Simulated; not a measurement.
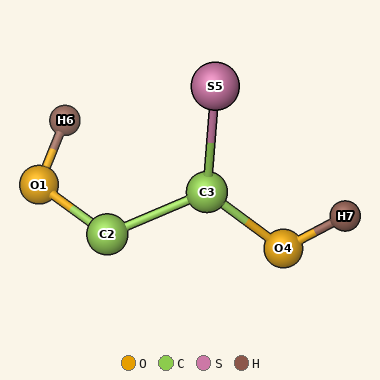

The system is C₂H₂O₂S; the picture shows the reference structure. First axis: dihedral O1–C2–C3–O4. Second axis: dihedral C2–C3–O4–H7. Nothing is relaxed (all other coordinates rigid). Grid: 18 × 18 points. Points are written as (first, second). All energies are given in kJ/mol relative to the lowest grid point. The calculation used RKS r2SCAN-D4/def2-SVP.

Its coordinates:

```tsv
atom	x (Å)	y (Å)	z (Å)
O	-1.4300	0.5475	1.1789
C	-0.1810	0.7308	0.9036
C	0.4012	0.0268	-0.2103
O	1.4770	-0.7136	0.0402
S	-0.1960	0.4209	-1.7050
H	-1.8599	-0.1034	0.5685
H	1.8497	-0.9772	-0.8216
```

Range: dihedral O1–C2–C3–O4 from −180 to 160°; dihedral C2–C3–O4–H7 from −180 to 160°.

Predict the map.

Answer. The lowest grid point is at (−120°, −160°). Higher local minima lie near (−140°, 0°) (6 kJ/mol above the lowest at that grid point); (100°, −180°) (11 kJ/mol above the lowest at that grid point); (140°, 0°) (19 kJ/mol above the lowest at that grid point). The highest grid point, (0°, −80°), lies 135 kJ/mol above the lowest. On the interpolated surface the easiest way out of the lowest well to the well at about (110°, −180°) passes a barrier of about 42 kJ/mol, counted from the interpolated bottom of the well. Round the minimum the two coordinates are weakly coupled (coupling −0.11 in units of the two stiffnesses).

```csv
"dihedral C2–C3–O4–H7 ↓, dihedral O1–C2–C3–O4 →",−160,−120,−80,−40,0,40,80,120,160
160,25,13,27,51,71,33,18,16,45
120,62,50,68,92,105,64,48,46,81
80,66,56,75,107,127,80,62,55,84
40,32,28,50,93,120,68,43,29,44
0,11,11,37,81,124,68,37,20,26
−40,38,29,51,88,129,90,60,48,62
−80,66,48,64,92,135,105,83,73,98
−120,47,27,39,66,101,78,63,55,78
−160,17,0,12,38,66,35,22,18,40
```

The table holds every second grid line.

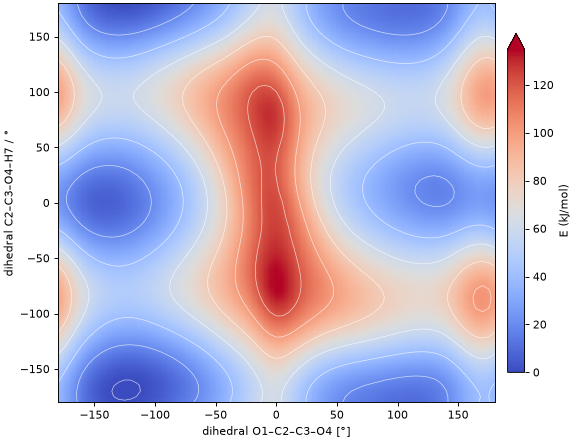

In the figure: a smooth colour map with a few white contour lines, one colour for all values above the top of the scale. Between grid points the surface is interpolated.

Each point was launched as `dft run input.yaml --threads 1 --pin off --max-ram 2560MiB --backend cpu --events-out ev --progress --plain --runs-dir out`. The whole map (324 points run) took 31 min on 1 thread of Arm Neoverse V1, on a shared host.
